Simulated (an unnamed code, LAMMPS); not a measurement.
# Amorphous film on crystalline SiC with 20 % Si on C sites, (100) (160 atoms): cost and accuracy of settings, part 2 of 2

One fixed geometry of amorphous film on crystalline SiC with 20 % Si on C sites, (100) (160 atoms) is solved on a ladder of settings. A setting counts as converged where the r.m.s. difference of forces stays under 1 % of the r.m.s. force.

unnamed code; Kohn-Sham DFT, PBE, PAW (set soft_2), plane waves.

The cell: 96 Si and 64 C. The network of bonds at the start is that of the classical potential that made the cell. Beside vacuum, support functions can miss their usual error bounds without a warning. The main run has no spin polarisation.

So far. Step 4 (Γ point alone): Forces differ from the reference by 141 meV/Å r.m.s., 19 % of their size, far over a tolerance of 1 %; the energy by +8.4 meV/atom. The setting is coarser than the default on purpose.

### 5. Support functions low

The cell is solved in localised support functions.

This step: Kohn-Sham DFT, PBE, PAW (set soft_2), localised support functions (low) (unnamed code).

Contents of input.yaml:

```yaml
crystal:
  lattice:
    - [8.72, 0.0, 0.0]
    - [0.0, 8.72, 0.0]
    - [0.0, 0.0, 34.1488]
  atoms:
    [... the 160 atom lines of step 3 ...]
kpoints:
  mp_grid: { grid: [2, 2, 1] }
hamiltonian:
  xc: pbe
scf:
  occupations: { method: fermi_dirac, width: 0.025 }
  eigensolver: { kind: { support_functions: { accuracy: low } } }
  mixing: { beta: 0.2 }
  max_iter: 150
output:
  forces: true
  eigenvalues: true
```

Launch:

```sh
$ dft run input.yaml --threads 4 --pin off --max-ram 8192MiB --backend cpu --events-out ev --progress --plain --runs-dir out
```

Numbers of over 12 decimals in the logs are rounded to 6 here.

The program printed:

```text
Warning: scf.eigensolver.kind.support_functions: disabling space-group detection — the functions' gradient is summed over unrotated k-points, so no spatial operation reduces the k-mesh or symmetrises the density; time reversal is kept, so that k and −k are solved as one point where they differ and the mesh holds both, and exact exchange and, on two spinor components, a DFT+U term hold to it where the run has them: [...]
settings of this run that can trade accuracy for cost: scf.eigensolver.kind.support_functions; scf.eigensolver.kind.support_functions.accuracy: low [...]
[...]
Crystal: 160 atoms, lattice volume = 2596.620 Å³
Basis set: ecut = 420 eV, 50891 PW (Γ), exchange–correlation on 128×128×480 points (8 copies of the dense FFT grid, shifted against one another)
Bands: 384, of which v1, the nominal top of the filled ones, is band 320 counted from 1 (319 counted from 0)
Symmetry: 1 space group operations
k-points: 4
[...]
SCF iter   1: F=—  HF=-77093.148794 eV  |F-HF|=—  |Δ(HF+E_count)|=         —  Δρ=1.05e-1  dr2=5.35e2  ethr=1.00e-1
[...]
SCF iter  21: F=—  HF=-77042.051425 eV  |F-HF|=—  |Δ(HF+E_count)|=   8.30e-4  Δρ=3.30e-5  dr2=5.95e-5  ethr=1.35e-8  κ⁻¹=6.6e-5(r=7)
SCF iter  22: F=-77042.052166 eV  HF=-77042.052185 eV  |F-HF|=1.86e-5  |Δ(HF+E_count)|=   7.60e-4  Δρ=1.63e-5  dr2=2.30e-5  ethr=9.30e-9
SCF 1 converged in 22 iterations: F = -77042.080342 eV  dr2 = 2.30e-5
[...]
SCF converged after 22 iterations
Stability not checked: this state was not tested for a lower state beside it, because the mixer in use, unlike msr1, does not test its closes by its own steps (another_mixer; see scf.mixing.algorithm and scf.lower_state_search)
Free energy (F): -77042.080342 eV
[...]
Internal energy: -77041.998096 eV  (E = F + TS)
E sigma→0 (E₀):  -77042.039219 eV
Entropy (-TS):   -0.082247 eV (-0.514 meV/atom)
Fermi energy:    5.725677 eV
[...]
Σ components = -77042.080342   (vs F -77042.080342, Δ=0.00e0)
--- Forces (eV/Å), atoms counted from 1 ---
  atom   1  Si     0.00349452     0.53593272     0.27113461
  atom   2  C     -0.36672845    -0.03342713     0.77519093
  atom   3  Si    -0.03955665    -1.13824899    -0.25640137
  atom   4  Si    -0.61426353     0.03890998    -1.32483663
[...]
atom 160  C     -0.65129358     0.16991186     0.90229059
  max |Σ_I F_I| component: 1.05e-2 eV/Å
--- Band table (eV) ---
[...]
```

Elapsed: 4.1 min, on 4 threads of Intel Xeon Platinum 8488C (Sapphire Rapids), shared host; peak memory 5.2 GiB; 16 min of CPU time.

The program notes that the band table was not solved further than the SCF left it and it switched symmetry off.

Keys that differ from the reference: support_functions.accuracy = "low", scf.max_iter = 150 and scf.mixing.beta = 0.2.

Forces differ from the reference by 0.48 meV/Å r.m.s., 0.062 % of their size, well within a tolerance of 1 %; the energy by -1.5 meV/atom.

### 6. Support functions medium

The cell is solved in localised support functions.

This step: Kohn-Sham DFT, PBE, PAW (set soft_2), localised support functions (medium) (unnamed code).

input.yaml, the sections that differ from step 5:

```yaml
scf:
  occupations: { method: fermi_dirac, width: 0.025 }
  eigensolver: { kind: { support_functions: { accuracy: medium } } }
  mixing: { beta: 0.2 }
  max_iter: 150
# crystal, kpoints, hamiltonian, output: as in step 5
```

The program printed:

```text
[...]
Crystal: 160 atoms, lattice volume = 2596.620 Å³
Basis set: ecut = 420 eV, 50891 PW (Γ), exchange–correlation on 128×128×480 points (8 copies of the dense FFT grid, shifted against one another)
Bands: 384, of which v1, the nominal top of the filled ones, is band 320 counted from 1 (319 counted from 0)
Symmetry: 1 space group operations
k-points: 4
[...]
SCF iter   1: F=—  HF=-77093.168131 eV  |F-HF|=—  |Δ(HF+E_count)|=         —  Δρ=1.05e-1  dr2=5.35e2  ethr=1.00e-1
[...]
SCF iter  24: F=—  HF=-77042.053340 eV  |F-HF|=—  |Δ(HF+E_count)|=   7.97e-7  Δρ=7.26e-6  dr2=4.20e-6  ethr=1.69e-9  κ⁻¹=4.0e-5(r=7)
SCF iter  25: F=-77042.053339 eV  HF=-77042.053340 eV  |F-HF|=1.28e-6  |Δ(HF+E_count)|=   3.03e-7  Δρ=6.61e-6  dr2=1.96e-6  ethr=6.57e-10
SCF 1 converged in 25 iterations: F = -77042.080333 eV  dr2 = 1.96e-6
[...]
SCF converged after 25 iterations
[...]
Free energy (F): -77042.080333 eV
[...]
Internal energy: -77041.998099 eV  (E = F + TS)
E sigma→0 (E₀):  -77042.039216 eV
Entropy (-TS):   -0.082234 eV (-0.514 meV/atom)
Fermi energy:    5.725861 eV
[...]
Σ components = -77042.080333   (vs F -77042.080333, Δ=0.00e0)
--- Forces (eV/Å), atoms counted from 1 ---
  atom   1  Si     0.00240460     0.53638943     0.27008954
  atom   2  C     -0.36680394    -0.03392188     0.77526588
  atom   3  Si    -0.03927920    -1.13816414    -0.25642240
  atom   4  Si    -0.61454255     0.03884578    -1.32487082
[...]
atom 160  C     -0.65125228     0.17001744     0.90218026
  max |Σ_I F_I| component: 1.08e-2 eV/Å
--- Band table (eV) ---
[...]
```

It took 6.1 min on 4 threads; peak memory 5.2 GiB; 24 min of CPU time.

Keys that differ from the reference: support_functions.accuracy = "medium", scf.max_iter = 150 and scf.mixing.beta = 0.2.

Forces differ from the reference by 0.43 meV/Å r.m.s., 0.056 % of their size, well within a tolerance of 1 %; the energy by -1.5 meV/atom.

### 7. Cutoff 250 eV

A lower cutoff means fewer plane waves; the question is what that does to the forces. It goes from 420 to 250 eV.

This step: Kohn-Sham DFT, PBE, PAW (set soft_2), plane waves (unnamed code).

input.yaml, the sections that differ from step 6:

```yaml
scf:
  occupations: { method: fermi_dirac, width: 0.025 }
output:
  forces: true
  populations: true
  dos:
    method: { smearing: { sigma: 0.15 } }
    de: 0.1
    projected:
      site_lists:
        C: [C]
        Si: [Si]
        amorphous: [96, 97, 98, 99, 100, 101, 102, 103, 104, 105, 106, 107, 108, 109, 110, 111, 112, 113, 114, 115, 116, 117, 118, 119, 120, 121, 122, 123, 124, 125, 126, 127, 128, 129, 130, 131, 132, 133, 134, 135, 136, 137, 138, 139, 140, 141, 142, 143, 144, 145, 146, 147, 148, 149, 150, 151, 152, 153, 154, 155, 156, 157, 158, 159]
  eigenvalues: true
basis:
  ecutwfc: "250 eV"
# crystal, kpoints, hamiltonian: as in step 6
```

The program printed:

```text
Warning: basis.ecutwfc = 250 eV is below the records' recommended 420 eV, and the density's cutoff is lower with it unless basis.ecutrho_ratio is high enough to keep the records' density cutoff: compare with a run at a higher cutoff
[...]
Crystal: 160 atoms, lattice volume = 2596.620 Å³
Basis set: ecut = 250 eV, 23329 PW (Γ), exchange–correlation on 90×90×360 points (8 copies of the dense FFT grid, shifted against one another)
Bands: 480, of which v1, the nominal top of the filled ones, is band 320 counted from 1 (319 counted from 0)
Symmetry: 1 space group operations
[...]
k-points: 4
[...]
SCF iter   1: F=—  HF=-77007.973833 eV  |F-HF|=—  |Δ(HF+E_count)|=         —  Δρ=1.42e-2  dr2=1.90e1  ethr=1.77e-3  ⟨swp⟩=7.0  Hψ=9695  notcnv=0  defer=497
[...]
SCF iter  18: F=-77007.388731 eV  HF=-77007.388731 eV  |F-HF|=6.85e-8  |Δ(HF+E_count)|=   1.20e-8  Δρ=1.07e-6  dr2=9.49e-8  ethr=1.56e-11  ⟨swp⟩=28.2  Hψ=16372  notcnv=0
SCF 1 converged in 18 iterations: F = -77007.388731 eV  dr2 = 9.49e-8
[...]
SCF converged after 18 iterations
Free energy (F): -77007.388731 eV
[...]
Internal energy: -77007.305162 eV  (E = F + TS)
E sigma→0 (E₀):  -77007.346946 eV
Entropy (-TS):   -0.083570 eV (-0.522 meV/atom)
Fermi energy:    5.757588 eV
[...]
--- Forces (eV/Å), atoms counted from 1 ---
  atom   1  Si     0.01549495     0.51036891     0.10662362
  atom   2  C     -0.29239195     0.00804135     0.75001029
  atom   3  Si    -0.08784292    -1.15040714    -0.19344675
  atom   4  Si    -0.61896619     0.04842245    -1.33689195
  atom   5  Si     0.61138376     1.75296709    -1.10676532
  atom   6  C      0.50178270    -0.72757528     0.31555650
  atom   7  Si    -0.04281020    -1.25638023    -0.38371157
  atom   8  Si    -0.36725696     0.11253435    -1.15043178
  atom   9  Si    -1.70086715     0.56750644    -0.04394543
  atom  10  C     -0.52627872    -1.63967335    -0.41436274
  atom  11  Si    -0.46515947     0.42353236    -0.24501742
  atom  12  Si    -0.33775120     0.35916949     0.56134053
  atom  13  Si     0.57020616     0.55400740    -0.39156783
  atom  14  C      1.02999566    -0.03169040    -0.58771422
[...]
atom 159  Si     0.60000387    -0.47197221    -0.64146851
  atom 160  C     -0.70548259     0.04833031     1.35149033
  max |Σ_I F_I| component: 2.46e-4 eV/Å
--- Band table (eV) ---
[...]
--- Löwdin populations: 160 sites ---
  site symbol       q [e]
     0     Si      3.4121
     1      C      4.8824
     2     Si      3.1721
[...]
159      C      4.4879
  spilling = 0.011246 (of n_electrons = 640.000000)
```

It took 2 min on 4 threads; peak memory 5.6 GiB; 7.7 min of CPU time.

The program notes that the cutoff lies under the one recommended for these potentials.

Forces differ from the reference by 100 meV/Å r.m.s., 13 % of their size, far over a tolerance of 1 %; the energy by +215 meV/atom. The setting is coarser than the default on purpose.

### 8. All settings compared

Each row is set against the plane-wave reference (Kohn-Sham DFT, PBE, PAW (set soft_2), plane waves; r.m.s. force component 0.764 eV/Å). Energies are set beside the reference only for runs with its functional, potentials and electron count. Times are for 4 threads of Intel Xeon Platinum 8488C (Sapphire Rapids), shared host. The reference's time includes the DOS, ELF and grids, which some other runs skip.

```csv
run,"Δ force, r.m.s. (meV/Å)",share of r.m.s. force (%),Δ energy (meV/atom),cycles,time,host memory (GiB)
reference,-,-,-,18,5.2 min,7.3
Γ point alone,141,18.5,8.39,19,46 s,3.4
support functions low,0.477,0.0625,-1.47,22,4.1 min,5.2
support functions medium,0.43,0.0563,-1.47,25,6.1 min,5.2
cutoff 250 eV,99.7,13.1,215,18,2 min,5.6
```

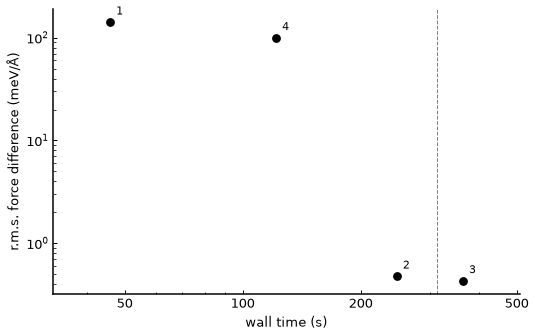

Force difference from the reference against wall time; the dashed line marks the reference's time. Points: 1 Γ point alone; 2 support functions low; 3 support functions medium; 4 cutoff 250 eV.

### 9. The reference in detail

With the settings judged, the reference run is read for its physics.

Length of the force by element:

```csv
element,coordination,atoms,mean length of the force (eV/Å),spread,least,most
C,all,64,1.26,0.583,0.142,2.44
Si,all,96,1.20,0.449,0.397,2.71
```

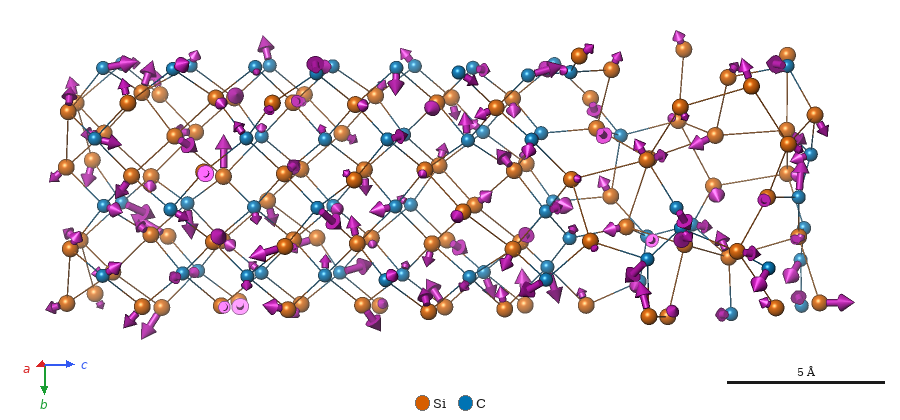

Forces as arrows; the longest in the cell is 2.71 eV/Å. Some periodic images of atoms are drawn too.

Löwdin charges by element (they lack the spilled electrons, 0.046 e an atom on average):

```csv
element,coordination,atoms,mean charge (e),spread,least,most
C,all,64,-0.808,0.220,-1.01,-0.166
Si,all,96,0.615,0.369,-0.144,1.08
```

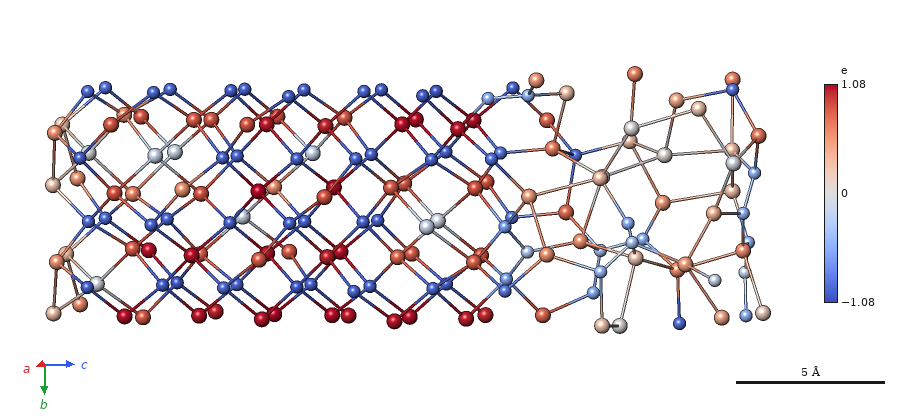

Atoms coloured by Löwdin charge. Some periodic images of atoms are drawn too.

By region:

```csv
region,atoms,mean length of the force (eV/Å)
crystal,96,1.22
amorphous,64,1.23
```

States in the cell by windows of 1 eV, zero at the Fermi level; the larger projections on atomic orbitals stand beside the total:

```csv
from (eV),to (eV),total,Si p,amorphous,C p,Si s,C s
-14,-13,26.3,7.3,8.4,1.7,6.4,10.7
-13,-12,40.8,11.7,11.9,3.0,7.2,18.7
-12,-11,14.9,4.5,6.7,1.2,2.9,6.3
-11,-10,19.8,4.6,11.6,3.9,8.4,2.7
-10,-9,25.5,6.4,12.9,7.0,9.8,2.3
-9,-8,47.3,10.8,16.2,18.7,15.0,2.6
-8,-7,41.1,10.5,15.6,15.9,10.8,3.5
-7,-6,43.8,14.3,18.1,19.2,7.3,2.7
-6,-5,56.2,20.8,22.7,26.4,6.1,2.4
-5,-4,68.5,26.0,23.4,34.9,5.0,2.0
-4,-3,73.0,28.5,26.8,38.2,4.0,1.4
-3,-2,58.8,24.1,22.4,30.0,2.6,1.0
-2,-1,47.0,25.3,19.1,17.5,2.3,0.9
-1,0,38.8,21.3,18.2,12.8,2.6,0.8
0,1,25.4,13.7,13.9,6.0,3.0,1.2
1,2,25.0,11.9,14.2,4.6,2.8,2.5
2,3,46.6,21.2,19.1,7.2,5.7,4.5
3,4,65.8,28.4,21.5,10.0,8.6,5.1
4,5,74.0,30.9,22.4,10.2,9.4,4.4
```

The curve was stored every 0.100 eV, coarse against its broadening of 0.08 eV, so these counts are rough.

Between -17 and -14 eV lie 38 more states.

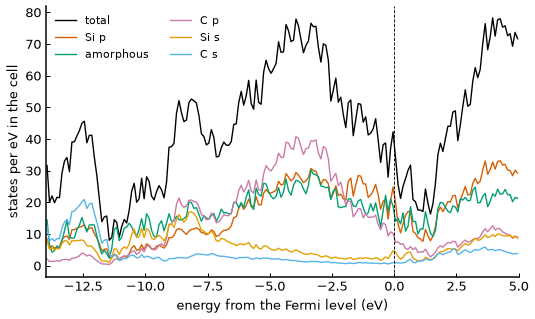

Total and projected density of states, with the broadening of the input.

The levels nearest the highest filled one (over half full), pooled over k-points and spins:

```csv
level less the highest filled one (eV),occupation
-0.0577,1.85
-0.0561,1.84
-0.0502,1.80
-0.0311,1.61
-0.0077,1.24
0,1.09
0.0134,0.82
0.0255,0.599
0.0357,0.444
0.0361,0.438
0.0546,0.236
0.0586,0.205
```

Planar average of the electrostatic potential energy along the normal, with the Fermi level as zero, after a running mean with a triangular window 4 Å wide at its base:

```csv
height (Å),potential energy (eV)
0.0,-7.35
1.4,-8.15
2.7,-8.28
4.1,-8.39
5.4,-8.40
6.8,-8.52
8.1,-8.55
9.5,-8.56
10.8,-8.48
12.2,-8.22
13.7,-8.00
14.9,-7.22
16.4,-6.63
17.6,-6.58
19.1,-6.85
20.3,-5.28
21.8,-6.98
23.2,-4.17
24.5,2.32
25.9,4.74
27.2,4.93
28.6,4.99
29.9,5.01
31.3,4.02
32.6,-1.13
34.0,-7.07
```

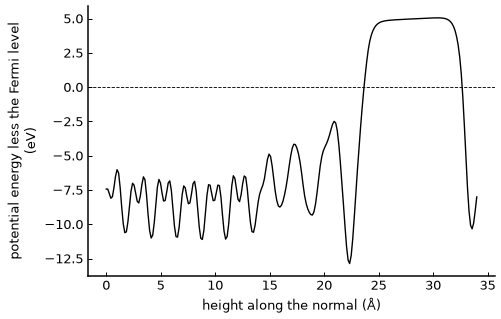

Planar average of the electrostatic potential energy; the dashed line is the Fermi level.

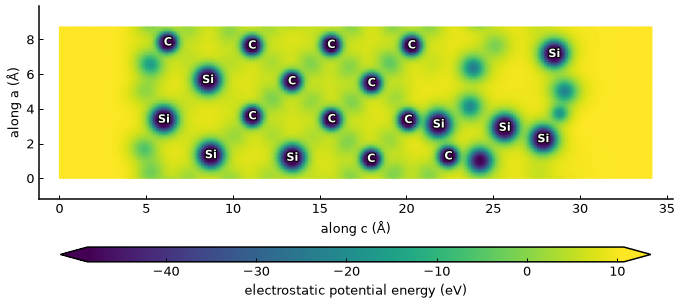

Electrostatic potential energy in the ca plane at fractional y = 0.315, with atoms of Si and C within 0.2 Å of it. With pseudopotentials it is smooth inside the atoms' cores, unlike the true potential.

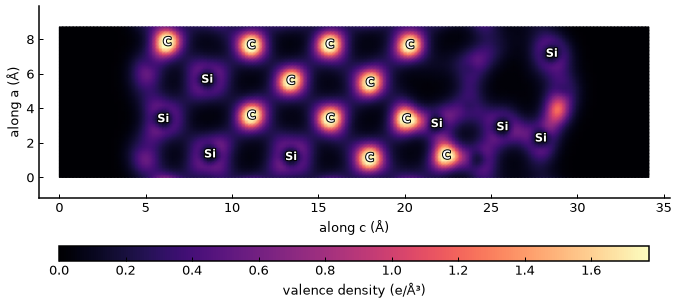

Valence density in the ca plane at fractional y = 0.315, with atoms of Si and C within 0.2 Å of it. It is the smooth field of the valence electrons, not physical close to the nuclei.

Mean Löwdin charges: C -0.81, Si +0.61 e (they miss 1.1 % of the electrons, so they add up to more than the cell's charge). Within 0.4 eV of the Fermi level the largest share is Si p (57 % of the projected weight). The potential slopes across the vacuum by 0.04 eV/Å: the slab bears a dipole, and with periodic images along the normal there is no flat vacuum level to read.

### 10. Local order

Bonds and neighbours are counted at the geometry of the runs.

Normalised to the volume that the atoms fill. Pair distribution functions g(r), in bins of 0.2 Å:

```csv
r (Å),total,Si-Si,Si-C,C-C
1.30,0.03,0.00,0.00,0.20
1.50,0.25,0.00,0.00,1.58
1.70,0.08,0.00,0.16,0.00
1.90,3.62,0.00,7.54,0.00
2.10,0.35,0.63,0.25,0.00
2.30,0.56,1.54,0.00,0.07
2.50,0.12,0.32,0.00,0.06
2.70,0.13,0.00,0.23,0.16
2.90,0.92,1.59,0.43,0.90
3.10,2.50,2.94,0.86,6.41
3.30,1.28,1.41,0.94,2.03
3.50,1.25,0.98,1.71,0.44
3.70,1.56,0.98,2.46,0.23
3.90,0.88,0.65,1.28,0.20
4.10,0.41,0.64,0.33,0.14
4.30,0.64,0.76,0.35,1.25
4.50,0.69,0.74,0.45,1.27
4.70,0.89,0.50,1.30,0.55
4.90,0.97,0.73,1.41,0.20
5.10,0.57,0.65,0.58,0.37
5.30,1.16,1.50,0.55,2.24
5.50,1.48,1.45,1.09,2.75
5.70,1.21,1.13,1.42,0.78
5.90,0.87,0.84,1.04,0.40
6.10,0.64,0.67,0.59,0.72
6.30,0.96,1.01,0.83,1.23
6.50,1.12,0.92,1.44,0.66
6.70,0.92,0.75,1.22,0.35
```

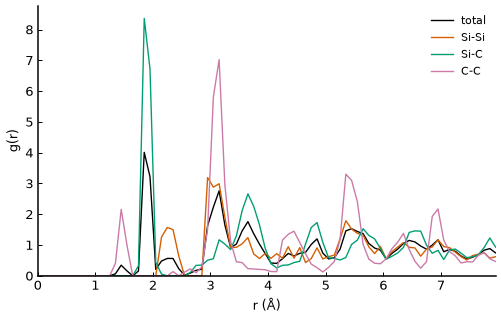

Pair distribution functions.

Local excerpt of 8 atoms (numbers count through the whole input) about Si27, which bears the longest force; x, y, z are measured from there.

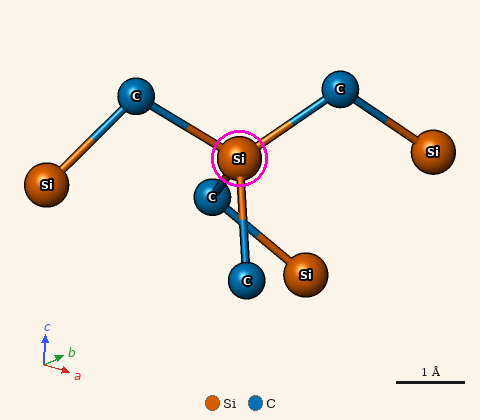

The atoms of the table, within 3.0 Å (arrows a, b, c point along x, y, z); some may hide others; the central atom is ringed.

```csv
atom,x,y,z,distance (Å),Löwdin charge (e),Fx,Fy,Fz (eV/Å)
Si27,0.00,0.00,0.00,0.00,1.04,-1.04,-1.18,-2.21
C28,1.01,1.07,1.09,1.83,-0.99,0.70,0.08,-0.17
C78,-1.19,-1.10,0.97,1.89,-0.94,0.11,0.49,0.87
C80,-1.14,1.03,-1.21,1.95,-0.95,0.53,-0.67,1.02
C26,1.03,-1.11,-1.37,2.04,-0.90,-1.47,0.89,1.73
Si77,-1.98,-2.14,-0.38,2.94,0.86,-0.30,1.11,-0.82
Si5,1.97,2.22,0.04,2.97,0.82,0.61,1.69,-1.02
Si1,0.08,1.85,-2.34,2.98,0.59,0.00,0.54,0.27
```

### 11. Outcome

| Quantity | Value |
| --- | --- |
| free energy per atom | -481.5115 eV/atom |
| r.m.s. force component | 0.7636 eV/Å |
| wall time of the 5 DFT runs | 18 min |

**Reading.** No finished run tests a higher cutoff or a denser k-mesh on its own, so convergence there is open, and in a cell without a clear gap sampling can be the largest error. Of the numerical variants, support functions medium (0.056 %) and support functions low (0.062 %) stay within 1 % of the reference; cutoff 250 eV (13 %) and Γ point alone (19 %) lie over 1 %. Differences between support functions and plane waves include what basis error the plane-wave run still has.

14 levels are partly filled, by over 2 % (on the run's k-points): no clear gap opens at this level. Levels of broken or missing bonds inside a gap of the host would look the same.

What to keep in mind: The force components of 0.76 eV/Å r.m.s. hold both thermal displacement and the mismatch between the potential that made the cell and DFT. The slab bears a dipole and has periodic images along its normal, so a spurious field crosses the vacuum.

[Logs are printed without paths, hosts, clocks, repeated set-up lines and the standing remarks that a program may print on its own settings, such as how far it seeks lower states.]

[Hosts, paths, dates, database ids (printed as entryN), source tags and the programs' standing remarks are cut or masked in the printed files.]
